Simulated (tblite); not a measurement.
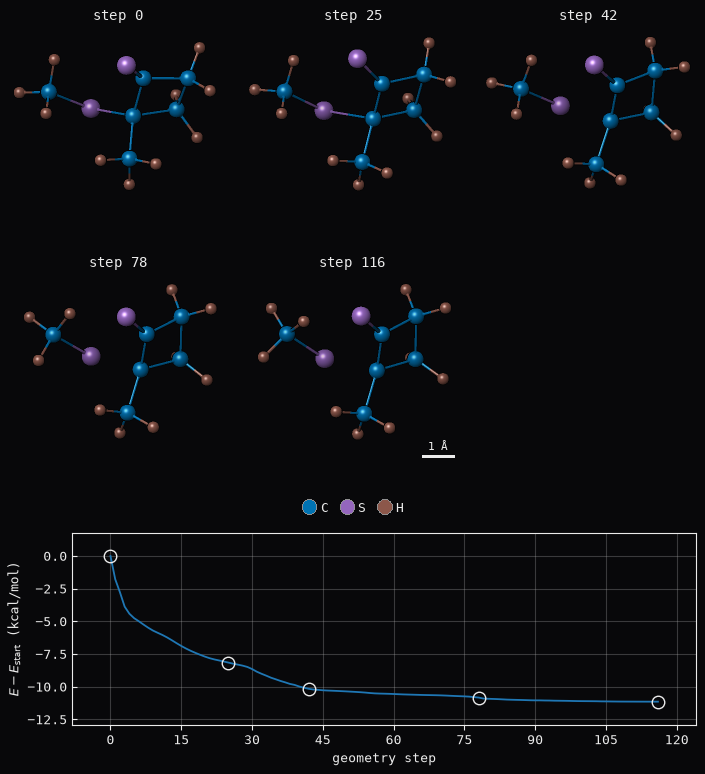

Frames of a relaxation of C$_{6}$H$_{10}$S$_{2}$ (charge −1, multiplicity 2), marked on the history of the run. Style: ball-and-stick. Shown face on.

Computed with tblite 0.8.0, GFN2-xTB geometry optimisation, gas phase. 

> Describe the path.

The atom that moves furthest after the best rigid fit is an H atom (1.13 Å). Largest moves by element: H 1.13 Å, C 0.47 Å, S 0.18 Å. Near-neighbour distances that change, for instance: C–S 1.848 → 2.282 Å, C–S 2.770 → 2.959 Å, C–C 1.474 → 1.405 Å, C–C 1.539 → 1.495 Å. Among the angles between lasting bonds that change: C–C–C 113.1° → 126.4°, C–C–C 118.1° → 127.7°, C–C–S 123.7° → 131.1°. The energy falls by 11.1 kcal/mol in 116 geometry steps. From step 0 to 25: an H atom moves most (0.35 Å), energy −8.15 kcal/mol. From step 25 to 42: an H atom moves most (0.53 Å), energy −2.00 kcal/mol. From step 42 to 78: an H atom moves most (0.48 Å), energy −0.67 kcal/mol. From step 78 to 116: an H atom moves most (0.41 Å), energy −0.31 kcal/mol.

Cost: the GFN2-xTB geometry optimisation behind this (18 atoms in its input) took 0.96 s on one thread of Arm Neoverse V1, with a peak memory of 0.18 GiB. The host was shared with other jobs, which can slow a run.
